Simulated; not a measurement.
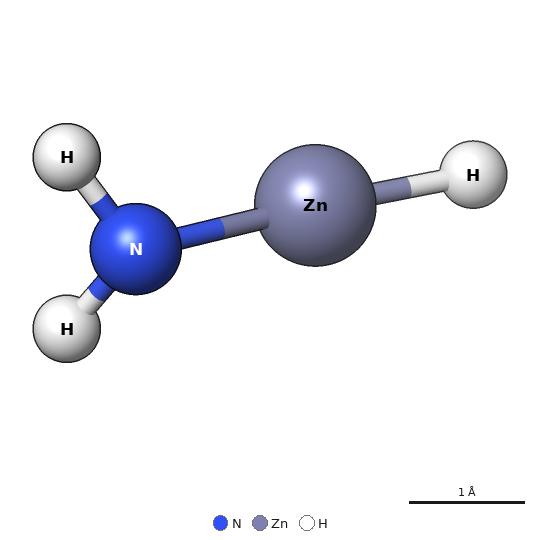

Rendered structure (ball-and-stick style). Every bond is drawn as one stick, whatever its order.

The geometry was computed by an optimisation with PBE-D4/def2-SVP. No frequency run is at hand to confirm it as a minimum.

Describe the molecule.

The molecule is H₃NZn. SMILES: `[NH2][ZnH]`. This geometry has Cs symmetry. Coordination: 1 N trigonal pyramidal; 1 Zn linear.

Time and hardware: the calculation behind this (5 atoms in its input) took 12 s of wall time on 2 threads (processor not recorded). The program was a development build.
